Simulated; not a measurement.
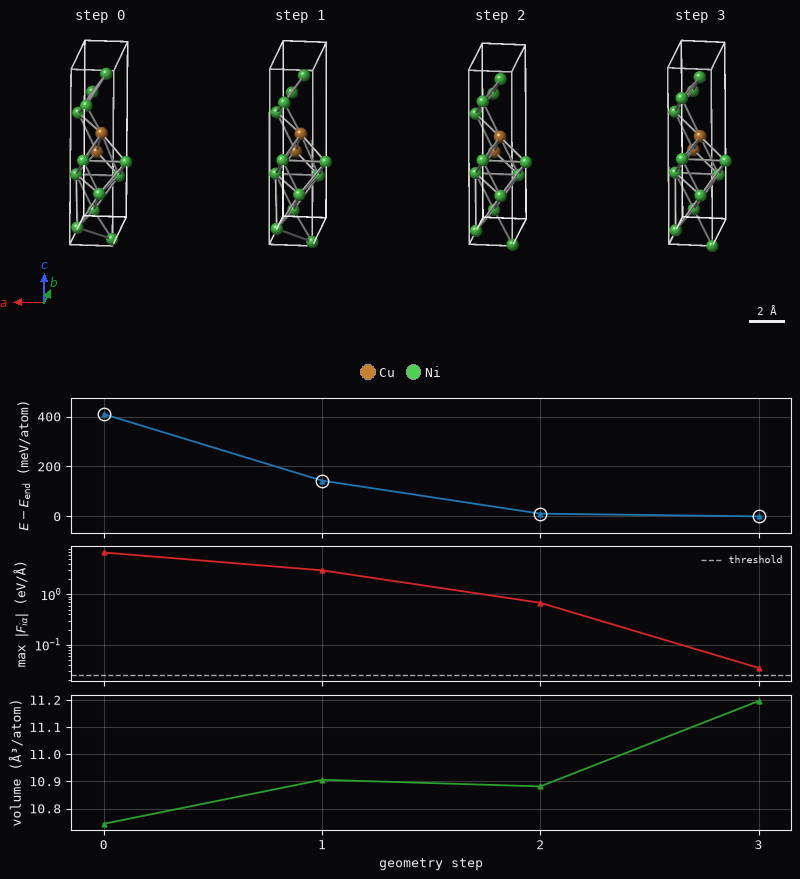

Frames of a relaxation of a crystal of CuNi5 (a generated structure, set up in P1) (coarse preliminary run), marked on the history of the run. Style: ball-and-stick. Shown: the cell of the calculation, from a free direction.

Level of theory: DFT PBE, scalar-relativistic, plane waves, PAW.

The input:
```yaml
crystal:
  lattice:
    - [0.0141469083, -2.4690958404, 0.0256281933]
    - [-4.9815386182, 0.0282938166, -0.1166007349]
    - [-0.2477307856, 0.1088996988, -10.4890192714]
  atoms:
    - { symbol: Cu, position: [0.5220500678, 0.7855649531, 0.5084466846] }
    - { symbol: Cu, position: [0.4809814024, 0.3116378145, 0.4814097063] }
    - { symbol: Ni, position: [0.0082245742, -0.0288994406, 0.31797987], spin: 0.57 }
    - { symbol: Ni, position: [0.0094263388, 0.4718910741, 0.3223606685], spin: 0.57 }
    - { symbol: Ni, position: [0.5509650659, 0.7377079909, 0.1706908709], spin: 0.72 }
    - { symbol: Ni, position: [0.5145060302, 0.2204754908, 0.1618159694], spin: 0.72 }
    - { symbol: Ni, position: [0.0237566253, 0.0639930169, 0.0280689473], spin: 0.77 }
    - { symbol: Ni, position: [-0.0236360085, 0.4823906988, 0.0170758762], spin: 0.77 }
    - { symbol: Ni, position: [0.4175367588, 0.7633243516, 0.8521303637], spin: 0.72 }
    - { symbol: Ni, position: [0.5715997092, 0.2333159559, 0.836207484], spin: 0.72 }
    - { symbol: Ni, position: [-0.0537262708, -0.0308232771, 0.6329370225], spin: 0.57 }
    - { symbol: Ni, position: [-0.0216842932, 0.4894213713, 0.6708765366], spin: 0.57 }
basis:
  ecutwfc: 420
kpoints:
  mp_grid: { grid: [8, 4, 2] }
hamiltonian:
  xc: pbe
scf:
  occupations: { method: gaussian, width: 0.2 }
  lower_state_search: "off"
output:
  forces: true
  stress: true
  eigenvalues: true
  populations: true
magnetization:
  spin_polarized: true
relax:
  adjacent_minimum: "off"
  f_tol: 0.025
  max_steps: 60
  cell: { stress_tol: 0.25 }
```

Launched with:
```bash
dft run input.yaml --threads 4 --pin off --max-ram 8192MiB --backend cpu --events-out ev --progress --plain --runs-dir out
```

**Describe the path.**

The run was cut off at its time limit before the relaxation converged, so the last structure is only a point on the way. Over 3 geometry steps the energy falls by 410 meV per atom. The largest force component goes from 6.8 to 0.035 eV/Å. Pressure: 23.15 GPa at the start and −2.03 GPa at the end. Ni11 moves most relative to the cell: 0.47 Å roughly along [1 1 1]. Largest moves by element: Ni 0.47 Å, Cu 0.37 Å. Cell: a 2.469 → 2.514 Å (+1.8 %), b 4.983 → 5.029 Å (+0.9 %), c 10.493 → 10.626 Å (+1.3 %), α 87.3° → 90.0°, β 91.2° → 90.0°, γ 90.7° → 90.0°. Volume +4.2 %. Among the contacts that change: Cu1–Ni11 1.917 → 2.552 Å, Ni6–Ni7 2.014 → 2.494 Å, Ni10–Ni11 2.957 → 2.481 Å, Ni7–Ni8 3.125 → 3.555 Å. Within 0.06 Å the space group is P1 at the start and P4/mmm at the end; at a tighter tolerance it can be lower. The run took 9.1 min on 4 threads of Arm Neoverse V1, on a shared host, peak memory 1.3 GiB. From step 0 to 1: Ni11 moves most (0.19 Å), volume +1.5 %, energy −267 meV per atom. From step 1 to 2: Cu2 moves most (0.20 Å), volume −0.2 %, energy −133 meV per atom. From step 2 to 3: Ni11 moves most (0.09 Å), volume +2.9 %, energy −10.9 meV per atom.

```json
{"step": "0", "E − E(0), meV/atom": "0.00", "largest force component, eV/Å": "6.7605", "pressure, GPa": "23.15", "volume, Å³/atom": "10.744"}
{"step": "1", "E − E(0), meV/atom": "-266.51", "largest force component, eV/Å": "2.9941", "pressure, GPa": "9.12", "volume, Å³/atom": "10.906"}
{"step": "2", "E − E(0), meV/atom": "-399.06", "largest force component, eV/Å": "0.6814", "pressure, GPa": "3.68", "volume, Å³/atom": "10.882"}
{"step": "3", "E − E(0), meV/atom": "-410.01", "largest force component, eV/Å": "0.0350", "pressure, GPa": "-2.03", "volume, Å³/atom": "11.196"}
```
